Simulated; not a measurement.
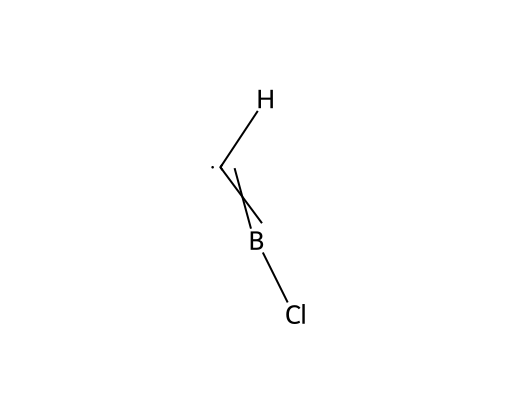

Figure made from data computed with an electronic-structure code.

A structural formula. Charge 0, doublet.

Transcribe the drawing into SMILES.

Answer. [CH]=BCl

Give the formula, hydrogens included.

Answer. CHBCl.

An optimisation with PBE0-D4/def2-TZVP gave a structure of which point group?

Answer. C∞v.

The PBE0-D4/def2-TZVP relaxation behind this (4 atoms in its input) took 1.7 min of wall time on 2 threads of Arm Neoverse V2. The host was shared, so the time is rough. The program was a development build.
